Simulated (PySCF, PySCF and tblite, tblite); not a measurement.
# C5H8BrF3: telling isomers apart by computed NMR, part 2 of 4

PySCF and tblite. Atoms count from 0. Earlier steps stand in the parts before.

## 7. Shieldings, isomer B, conformer 1: CAM-B3LYP/pcSseg-1 in chloroform

The job: settings as JSON, then the geometry in Å.

```
{"job": {"xc": "CAM-B3LYP", "basis": "pcSseg-1", "solvent": "chloroform", "kind": "nmr", "pop": false}, "charge": 0, "multiplicity": 1}
C     -1.944181     0.648934    -0.129504
C     -0.938743    -0.481513    -0.020943
Br    -1.484693    -1.911659    -1.266653
C      0.509341    -0.100516    -0.351992
C      1.476353    -1.251278    -0.067879
C      0.944739     1.111809     0.471514
F      2.269460     1.304634     0.423367
F      0.396435     2.261258     0.047332
F      0.624833     0.991541     1.769996
H     -2.954383     0.259824    -0.017512
H     -1.870439     1.146370    -1.095054
H     -1.779429     1.383156     0.656407
H     -0.982966    -0.941741     0.969273
H      0.579961     0.199231    -1.404036
H      2.490123    -0.975878    -0.347578
H      1.464484    -1.500914     0.991981
H      1.192109    -2.131229    -0.638628
```

What it wrote:

```text
coarse grid: 68912 points
cycle   1  E = -3068.5208001630  dE =  1.409e-01  |g| = 1.190e+00  |ddm| = 3.561e+00
cycle   2  E = -3068.4662310898  dE =  5.457e-02  |g| = 1.277e+00  |ddm| = 1.149e+00
cycle   3  E = -3068.6992818864  dE = -2.331e-01  |g| = 1.577e-01  |ddm| = 6.644e-01
cycle   4  E = -3068.7021856146  dE = -2.904e-03  |g| = 4.145e-02  |ddm| = 9.103e-02
cycle   5  E = -3068.7024007483  dE = -2.151e-04  |g| = 6.250e-03  |ddm| = 3.056e-02
cycle   6  E = -3068.7024099696  dE = -9.221e-06  |g| = 2.170e-03  |ddm| = 8.735e-03
final grid: 146904 points
cycle   7  E = -3068.7024401692  dE = -1.601e-07  |g| = 2.281e-03  |ddm| = 4.603e-03
cycle   8  E = -3068.7024398640  dE =  3.052e-07  |g| = 2.686e-03  |ddm| = 3.940e-03
cycle   9  E = -3068.7024413186  dE = -1.455e-06  |g| = 1.758e-04  |ddm| = 2.053e-03
cycle  10  E = -3068.7024413244  dE = -5.807e-09  |g| = 3.621e-05  |ddm| = 1.389e-04
cycle  11  E = -3068.7024413248  dE = -4.443e-10  |g| = 1.630e-05  |ddm| = 7.683e-05
converged SCF energy = -3068.7024413248

GIAO shielding tensors (ppm)
atom      isotropic    diamagn.    paramagn.     s11        s22        s33       span
  0 C      156.859     245.108     -88.249    136.552    154.528    179.497     42.944
  1 C      119.815     245.128    -125.313     82.051    125.468    151.926     69.875
  2 Br    2089.041    3123.588   -1034.547   1514.380   1771.207   2981.536   1467.156
  3 C      131.803     250.035    -118.231    115.117    124.947    155.346     40.229
  4 C      167.955     244.832     -76.877    153.383    163.464    187.018     33.636
  5 C       46.403     242.659    -196.256     37.556     46.551     55.101     17.545
  6 F      253.985     473.063    -219.078    170.637    253.583    337.736    167.099
  7 F      245.609     475.863    -230.254    159.022    249.001    328.804    169.783
  8 F      272.954     476.904    -203.950    183.768    285.517    349.577    165.809
  9 H       29.840      28.493       1.347     24.101     28.863     36.555     12.454
 10 H       29.963      29.567       0.396     26.911     28.035     34.944      8.033
 11 H       29.835      29.720       0.115     23.947     29.575     35.982     12.035
 12 H       27.638      30.947      -3.309     23.635     26.770     32.509      8.874
 13 H       29.273      31.365      -2.092     26.569     29.580     31.670      5.101
 14 H       30.117      28.814       1.304     24.616     28.449     37.287     12.670
 15 H       30.585      29.540       1.045     27.096     28.275     36.384      9.288
 16 H       29.730      29.275       0.455     22.721     32.190     34.278     11.557
```

It took 56 s on 1 thread of AMD EPYC 7B13, shared host; peak memory 1.3 GiB.

In short: HOMO -9.39 eV, LUMO 0.96 eV; dipole 0.40 D.

## 8. Shieldings, isomer B, conformer 2: CAM-B3LYP/pcSseg-1 in chloroform

The job: settings as JSON, then the geometry in Å.

```
{"job": {"xc": "CAM-B3LYP", "basis": "pcSseg-1", "solvent": "chloroform", "kind": "nmr", "pop": false}, "charge": 0, "multiplicity": 1}
C     -2.042747    -0.475114    -0.275544
C     -0.588899    -0.541106    -0.708987
Br    -0.370075     0.545150    -2.340152
C      0.376154    -0.097492     0.396217
C      0.346666     1.396481     0.710235
C      1.812522    -0.511775     0.080511
F      1.900832    -1.809776    -0.261603
F      2.378126     0.184303    -0.905923
F      2.601779    -0.358169     1.157104
H     -2.684672    -0.841778    -1.073185
H     -2.337531     0.545962    -0.046225
H     -2.197841    -1.094649     0.606071
H     -0.339310    -1.558616    -1.020921
H      0.111125    -0.666419     1.297417
H     -0.647555     1.696907     1.027928
H      1.046273     1.620314     1.512423
H      0.628154     1.977806    -0.165278
```

What it wrote:

```text
coarse grid: 68912 points
cycle   1  E = -3068.5241146260  dE =  1.392e-01  |g| = 1.187e+00  |ddm| = 3.557e+00
cycle   2  E = -3068.4705559841  dE =  5.356e-02  |g| = 1.271e+00  |ddm| = 1.126e+00
cycle   3  E = -3068.7006342345  dE = -2.301e-01  |g| = 1.532e-01  |ddm| = 6.577e-01
cycle   4  E = -3068.7033850780  dE = -2.751e-03  |g| = 3.934e-02  |ddm| = 8.696e-02
cycle   5  E = -3068.7035789094  dE = -1.938e-04  |g| = 6.985e-03  |ddm| = 2.960e-02
cycle   6  E = -3068.7035904541  dE = -1.154e-05  |g| = 2.154e-03  |ddm| = 8.636e-03
cycle   7  E = -3068.7035915162  dE = -1.062e-06  |g| = 7.257e-04  |ddm| = 2.666e-03
final grid: 146904 points
cycle   8  E = -3068.7035486832  dE = -3.646e-08  |g| = 8.248e-04  |ddm| = 1.606e-03
cycle   9  E = -3068.7035486337  dE =  4.947e-08  |g| = 1.000e-03  |ddm| = 1.182e-03
cycle  10  E = -3068.7035488032  dE = -1.695e-07  |g| = 5.354e-05  |ddm| = 6.222e-04
cycle  11  E = -3068.7035488037  dE = -4.356e-10  |g| = 1.189e-05  |ddm| = 5.097e-05
converged SCF energy = -3068.7035488037

GIAO shielding tensors (ppm)
atom      isotropic    diamagn.    paramagn.     s11        s22        s33       span
  0 C      157.781     244.641     -86.860    129.592    155.329    188.421     58.829
  1 C      123.860     245.491    -121.632     89.117    121.588    160.874     71.758
  2 Br    2221.359    3123.869    -902.510   1693.777   1994.105   2976.194   1282.418
  3 C      134.381     249.800    -115.419    120.732    132.800    149.611     28.879
  4 C      175.590     245.799     -70.208    167.082    172.864    186.825     19.743
  5 C       46.103     243.861    -197.758     39.751     43.361     55.198     15.447
  6 F      264.730     475.352    -210.622    169.851    271.801    352.539    182.688
  7 F      270.035     475.038    -205.003    191.394    289.134    329.577    138.183
  8 F      258.800     473.406    -214.606    166.690    256.383    353.327    186.637
  9 H       29.821      28.368       1.453     24.625     28.100     36.738     12.114
 10 H       29.937      29.647       0.290     26.088     28.817     34.906      8.818
 11 H       30.409      29.237       1.172     25.098     27.324     38.806     13.709
 12 H       27.057      30.968      -3.910     23.451     25.155     32.566      9.114
 13 H       29.243      32.230      -2.986     25.605     28.134     33.991      8.386
 14 H       30.456      30.097       0.359     24.921     29.209     37.237     12.315
 15 H       30.394      29.088       1.306     24.745     28.680     37.756     13.011
 16 H       29.927      29.892       0.035     24.908     31.264     33.610      8.702
```

Wall time 51 s (1 thread of AMD EPYC 7B13, shared host); peak memory 1.3 GiB.

In short: HOMO -9.31 eV, LUMO 1.20 eV; dipole 3.80 D.

## 9. Shieldings, isomer B, conformer 3: CAM-B3LYP/pcSseg-1 in chloroform

The job: settings as JSON, then the geometry in Å.

```
{"job": {"xc": "CAM-B3LYP", "basis": "pcSseg-1", "solvent": "chloroform", "kind": "nmr", "pop": false}, "charge": 0, "multiplicity": 1}
C      1.743257    -0.466100     0.374407
C      0.761825    -0.459966    -0.781166
Br     0.679122    -2.276011    -1.569881
C     -0.653694     0.026522    -0.446803
C     -0.722470     1.554964    -0.401028
C     -1.192396    -0.519374     0.874264
F     -1.026455    -1.836636     1.025641
F     -0.634348     0.059029     1.950219
F     -2.512334    -0.288976     0.973233
H      2.732550    -0.743338     0.016212
H      1.450011    -1.179422     1.141568
H      1.803336     0.523625     0.823277
H      1.141932     0.159296    -1.597404
H     -1.344339    -0.336504    -1.217373
H     -1.736873     1.874090    -0.172764
H     -0.057354     1.951573     0.362335
H     -0.438768     1.969260    -1.364649
```

What it wrote:

```text
coarse grid: 68912 points
cycle   1  E = -3068.5227625493  dE =  1.287e-01  |g| = 1.185e+00  |ddm| = 3.543e+00
cycle   2  E = -3068.4700424249  dE =  5.272e-02  |g| = 1.268e+00  |ddm| = 1.132e+00
cycle   3  E = -3068.6988420923  dE = -2.288e-01  |g| = 1.551e-01  |ddm| = 6.597e-01
cycle   4  E = -3068.7016955864  dE = -2.853e-03  |g| = 3.975e-02  |ddm| = 8.904e-02
cycle   5  E = -3068.7018992667  dE = -2.037e-04  |g| = 7.045e-03  |ddm| = 3.058e-02
cycle   6  E = -3068.7019109056  dE = -1.164e-05  |g| = 2.344e-03  |ddm| = 9.225e-03
cycle   7  E = -3068.7019121436  dE = -1.238e-06  |g| = 7.570e-04  |ddm| = 2.973e-03
final grid: 146904 points
cycle   8  E = -3068.7018161201  dE = -4.030e-08  |g| = 8.643e-04  |ddm| = 1.959e-03
cycle   9  E = -3068.7018160655  dE =  5.457e-08  |g| = 1.046e-03  |ddm| = 1.223e-03
cycle  10  E = -3068.7018162544  dE = -1.888e-07  |g| = 5.560e-05  |ddm| = 6.610e-04
cycle  11  E = -3068.7018162549  dE = -5.452e-10  |g| = 1.342e-05  |ddm| = 5.555e-05
converged SCF energy = -3068.7018162549

GIAO shielding tensors (ppm)
atom      isotropic    diamagn.    paramagn.     s11        s22        s33       span
  0 C      162.047     246.209     -84.162    149.044    156.167    180.929     31.884
  1 C      122.208     244.499    -122.291     86.553    120.900    159.172     72.619
  2 Br    2025.741    3123.330   -1097.589   1294.914   1803.583   2978.727   1683.813
  3 C      131.675     249.975    -118.300    121.503    127.788    145.734     24.230
  4 C      169.685     245.953     -76.268    153.341    167.786    187.929     34.588
  5 C       45.711     242.261    -196.551     39.701     43.911     53.520     13.819
  6 F      258.187     475.179    -216.992    172.283    275.226    327.052    154.768
  7 F      261.636     476.906    -215.270    173.592    280.050    331.266    157.674
  8 F      251.624     473.282    -221.658    161.320    243.281    350.270    188.950
  9 H       29.956      28.424       1.532     24.797     28.140     36.931     12.134
 10 H       29.939      29.871       0.067     26.623     29.598     33.596      6.972
 11 H       30.041      30.327      -0.286     24.739     28.533     36.851     12.112
 12 H       27.517      30.670      -3.154     22.042     27.482     33.026     10.983
 13 H       28.733      31.126      -2.393     24.310     30.490     31.400      7.090
 14 H       30.218      28.770       1.447     24.757     28.547     37.349     12.592
 15 H       30.397      30.345       0.053     26.204     29.429     35.558      9.354
 16 H       30.556      29.494       1.062     25.547     28.472     37.649     12.103
```

Run time: 49 s. Hardware: 1 thread of AMD EPYC 7B13, shared host; peak memory 1.3 GiB.

Key values: HOMO -9.29 eV, LUMO 1.01 eV; dipole 3.65 D.

## 10. The ensemble, isomer B: properties at CAM-B3LYP/pcSseg-1 in chloroform

The job: settings as JSON, then the geometry in Å.

```
{"job": {"study": "conf", "smiles": "C[C@@H](Br)[C@H](C)C(F)(F)F", "search": {"seed": 6999, "n_embed": 60, "ff_keep": 14, "window": 2.5, "nmax": 3, "temps": [250, 298.15, 350], "t_ref": 298.15, "order": 0.0005}, "level": {"nmr": {"xc": "CAM-B3LYP", "basis": "pcSseg-1", "solvent": "chloroform"}}, "kind": "conf"}, "charge": 0, "multiplicity": 1}
C     -2.042747    -0.475114    -0.275544
C     -0.588899    -0.541106    -0.708987
Br    -0.370075     0.545150    -2.340152
C      0.376154    -0.097492     0.396217
C      0.346666     1.396481     0.710235
C      1.812522    -0.511775     0.080511
F      1.900832    -1.809776    -0.261603
F      2.378126     0.184303    -0.905923
F      2.601779    -0.358169     1.157104
H     -2.684672    -0.841778    -1.073185
H     -2.337531     0.545962    -0.046225
H     -2.197841    -1.094649     0.606071
H     -0.339310    -1.558616    -1.020921
H      0.111125    -0.666419     1.297417
H     -0.647555     1.696907     1.027928
H      1.046273     1.620314     1.512423
H      0.628154     1.977806    -0.165278
```

What it wrote:

```text
conformer  sym    E(xTB)   E(DFT)   G(298.15 K)  weight  dipole/D
    1     C1      0.000    0.847    1.159   0.1155    0.395
    2     C1      1.415    0.000    0.000   0.8178    3.800
    3     C1      1.996    1.150    1.485   0.0667    3.648

mean shielding (ppm) by class
class atoms           250 K   298.15 K      350 K
  0 C  0            157.898    157.959    158.022
  1 C  1            123.417    123.282    123.158
  2 Br 2           2200.245   2193.027   2186.167
  3 C  3            134.022    133.903    133.791
  4 C  4            174.624    174.314    174.025
  5 C  5             46.112     46.112     46.111
  6 F  6,7,8        263.544    263.221    262.916
  7 H  9,10,11       30.036      30.03     30.025
  8 H  12            27.131     27.155     27.177
  9 H  13            29.222     29.213     29.203
 10 H  14,15,16      30.255     30.254     30.254
```

The search (ETKDG and KDG, MMFF94s, GFN2-xTB) embedded 60 structures, kept 3 distinct ones after the force field and 3 after xTB; 3 were carried on (window 2.5 kcal/mol at the search's own energies). Energies: CAM-B3LYP/pcSseg-1 in chloroform with D3(BJ).

The conformers at 298 K:

```csv
no.,group,mirror pair,ΔE xTB,ΔE DFT,ΔG,weight (%),μ (D),Br2–C1–C3–C4 (°),"A, B, C (GHz)"
1,C1,no,0.00,0.85,1.16,11.6,0.40,-66,"2.27, 0.58, 0.51"
2,C1,no,1.42,0.00,0.00,81.8,3.80,52,"1.74, 0.74, 0.67"
3,C1,no,2.00,1.15,1.49,6.7,3.65,-156,"1.83, 0.69, 0.64"
```

Energies in kcal/mol. ΔG holds xTB vibrations and rotation, symmetry numbers and mirror pairs.

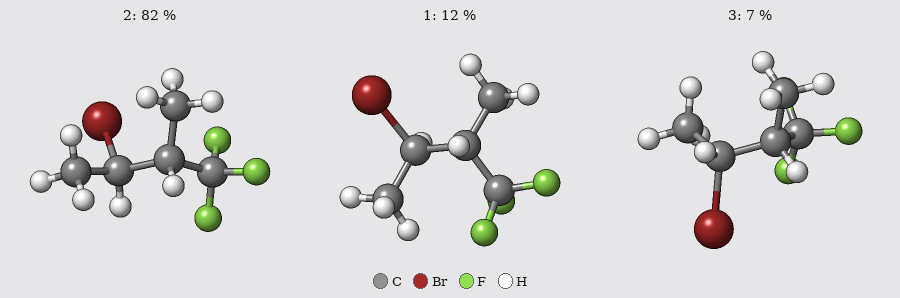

The conformers with their weights.

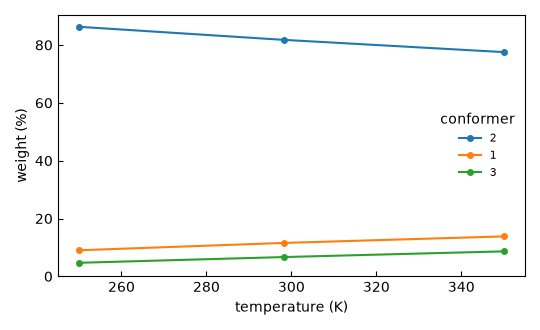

Weights against temperature.

How the weights hang on the way they are made:

```csv
scheme,2,1,3,mean μ (D)
DFT free energy,82,12,7,3.40
"DFT energy, symmetry counted",72,17,10,3.19
DFT energy alone,72,17,10,3.19
"xTB energy, symmetry counted",8,89,3,0.77
xTB free energy,13,84,3,0.93
lowest conformer only,100,0,0,3.80
equal weights,33,33,33,2.61
```

Shifts against references run at the same level (1H TMS 31.76, 13C TMS 185.7 ppm of shielding), by class of atoms, at 298 K:

```csv
atoms,environment,no. 2,no. 1,no. 3,average
C5,CF3 carbon,139.6,139.3,140.0,139.6
C1,sp3 CH bonded to Br,61.9,65.9,63.5,62.5
C3,sp3 CH,51.4,53.9,54.1,51.8
C0,methyl carbon,28.0,28.9,23.7,27.8
C4,methyl carbon,10.1,17.8,16.1,11.4
H12,hydrogen on an sp3 CH bonded to Br,4.71,4.12,4.25,4.61
H13,hydrogen on an sp3 CH,2.52,2.49,3.03,2.55
"H9, H10, H11",hydrogen on a methyl carbon,1.71,1.88,1.78,1.73
"H14, H15, H16",hydrogen on a methyl carbon,1.50,1.62,1.37,1.51
Br2,bromine bonded to C,2221 (σ),2089 (σ),2026 (σ),2193 (σ)
"F6, F7, F8",fluorine of a CF3 group,264.5 (σ),257.5 (σ),257.1 (σ),263.2 (σ)
```

Effective distances for nuclear Overhauser effects, ⟨r⁻⁶⟩^(−1/6) as a mean over all pairs of two classes, so longer than the nearest pair where a class holds remote atoms (Å): H12···H13 2.56; H9···H12 2.60; H13···H14 2.60; H9···H13 2.84; H9···H14 3.21; H12···H14 3.44.

## 11. Shieldings, isomer B, conformer 1: revPBE/pcSseg-1 in water

The job: settings as JSON, then the geometry in Å.

```
{"job": {"xc": "revPBE", "basis": "pcSseg-1", "solvent": "water", "kind": "nmr", "pop": false}, "charge": 0, "multiplicity": 1}
C     -1.944181     0.648934    -0.129504
C     -0.938743    -0.481513    -0.020943
Br    -1.484693    -1.911659    -1.266653
C      0.509341    -0.100516    -0.351992
C      1.476353    -1.251278    -0.067879
C      0.944739     1.111809     0.471514
F      2.269460     1.304634     0.423367
F      0.396435     2.261258     0.047332
F      0.624833     0.991541     1.769996
H     -2.954383     0.259824    -0.017512
H     -1.870439     1.146370    -1.095054
H     -1.779429     1.383156     0.656407
H     -0.982966    -0.941741     0.969273
H      0.579961     0.199231    -1.404036
H      2.490123    -0.975878    -0.347578
H      1.464484    -1.500914     0.991981
H      1.192109    -2.131229    -0.638628
```

What it wrote:

```text
coarse grid: 68912 points
cycle   1  E = -3068.1947307374  dE = -2.509e-01  |g| = 1.236e+00  |ddm| = 3.694e+00
cycle   2  E = -3067.8951526415  dE =  2.996e-01  |g| = 1.738e+00  |ddm| = 1.455e+00
cycle   3  E = -3068.3505632631  dE = -4.554e-01  |g| = 3.056e-01  |ddm| = 1.049e+00
cycle   4  E = -3068.3626230216  dE = -1.206e-02  |g| = 1.044e-01  |ddm| = 2.041e-01
cycle   5  E = -3068.3645715622  dE = -1.949e-03  |g| = 2.219e-02  |ddm| = 9.442e-02
cycle   6  E = -3068.3646846206  dE = -1.131e-04  |g| = 7.050e-03  |ddm| = 2.594e-02
cycle   7  E = -3068.3646962978  dE = -1.168e-05  |g| = 2.121e-03  |ddm| = 7.642e-03
cycle   8  E = -3068.3646971723  dE = -8.745e-07  |g| = 4.902e-04  |ddm| = 1.789e-03
final grid: 146904 points
cycle   9  E = -3068.3647810480  dE = -1.204e-07  |g| = 8.129e-04  |ddm| = 4.327e-03
cycle  10  E = -3068.3647808081  dE =  2.398e-07  |g| = 1.376e-03  |ddm| = 1.901e-03
cycle  11  E = -3068.3647811678  dE = -3.597e-07  |g| = 1.522e-04  |ddm| = 1.186e-03
cycle  12  E = -3068.3647811730  dE = -5.205e-09  |g| = 1.685e-05  |ddm| = 1.486e-04
cycle  13  E = -3068.3647811731  dE = -5.912e-11  |g| = 8.202e-06  |ddm| = 2.634e-05
converged SCF energy = -3068.3647811731

GIAO shielding tensors (ppm)
atom      isotropic    diamagn.    paramagn.     s11        s22        s33       span
  0 C      154.039     245.879     -91.841    133.570    151.360    177.186     43.615
  1 C      113.881     245.853    -131.972     73.730    119.817    148.095     74.366
  2 Br    2036.206    3123.415   -1087.209   1451.862   1689.313   2967.442   1515.580
  3 C      129.447     250.516    -121.069    113.510    122.956    151.875     38.365
  4 C      164.620     245.586     -80.966    149.821    159.522    184.516     34.695
  5 C       43.303     243.607    -200.304     35.968     45.662     48.280     12.311
  6 F      237.767     472.408    -234.641    160.039    232.771    320.492    160.453
  7 F      230.309     475.201    -244.892    148.105    230.959    311.863    163.758
  8 F      258.324     476.258    -217.934    173.204    268.919    332.851    159.647
  9 H       29.816      28.596       1.220     24.292     28.934     36.222     11.931
 10 H       29.943      29.780       0.163     26.926     28.289     34.614      7.688
 11 H       29.712      29.830      -0.118     23.965     29.501     35.669     11.704
 12 H       27.338      31.100      -3.762     23.501     26.316     32.197      8.696
 13 H       29.137      31.593      -2.456     26.613     29.539     31.258      4.645
 14 H       30.123      28.989       1.134     24.869     28.581     36.921     12.053
 15 H       30.561      29.724       0.837     27.265     28.372     36.046      8.782
 16 H       29.749      29.479       0.270     23.035     32.339     33.873     10.837
```

Run time: 27 s. Hardware: 1 thread of AMD EPYC 7B13, shared host; peak memory 1.1 GiB.

In short: HOMO -6.69 eV, LUMO -1.13 eV; dipole 0.26 D.

## 12. Single-point energy, isomer B, conformer 1: OPBE/pcseg-1 in water

Changed since step 11:

```diff
@@ -1,2 +1,2 @@
-{"job": {"xc": "revPBE", "basis": "pcSseg-1", "solvent": "water", "kind": "nmr", "pop": false}, "charge": 0, "multiplicity": 1}
+{"job": {"xc": "OPBE", "basis": "pcseg-1", "solvent": "water", "kind": "sp"}, "charge": 0, "multiplicity": 1}
 C     -1.944181     0.648934    -0.129504
```

What it wrote:

```text
coarse grid: 68912 points
cycle   1  E = -3069.0202508137  dE = -1.916e-01  |g| = 8.201e-01  |ddm| = 4.076e+00
cycle   2  E = -3068.7998429430  dE =  2.204e-01  |g| = 1.407e+00  |ddm| = 1.494e+00
cycle   3  E = -3069.1476797784  dE = -3.478e-01  |g| = 1.122e-01  |ddm| = 9.338e-01
cycle   4  E = -3069.1502414312  dE = -2.562e-03  |g| = 4.565e-02  |ddm| = 1.447e-01
cycle   5  E = -3069.1507154605  dE = -4.740e-04  |g| = 9.901e-03  |ddm| = 5.156e-02
cycle   6  E = -3069.1507358139  dE = -2.035e-05  |g| = 4.669e-03  |ddm| = 1.662e-02
cycle   7  E = -3069.1507413941  dE = -5.580e-06  |g| = 8.261e-04  |ddm| = 5.165e-03
final grid: 146904 points
cycle   8  E = -3069.1509236319  dE = -3.990e-08  |g| = 1.259e-03  |ddm| = 5.080e-03
cycle   9  E = -3069.1509228848  dE =  7.471e-07  |g| = 2.164e-03  |ddm| = 3.123e-03
cycle  10  E = -3069.1509239951  dE = -1.110e-06  |g| = 1.754e-04  |ddm| = 2.034e-03
cycle  11  E = -3069.1509240028  dE = -7.711e-09  |g| = 3.830e-05  |ddm| = 2.561e-04
cycle  12  E = -3069.1509240031  dE = -3.092e-10  |g| = 9.499e-06  |ddm| = 4.352e-05
converged SCF energy = -3069.1509240031
```

It took 11 s on 1 thread of AMD EPYC 7B13, shared host; peak memory 1.1 GiB.

Key values: HOMO -6.83 eV, LUMO -1.14 eV; dipole 0.26 D.

[end of part 2 of 4]
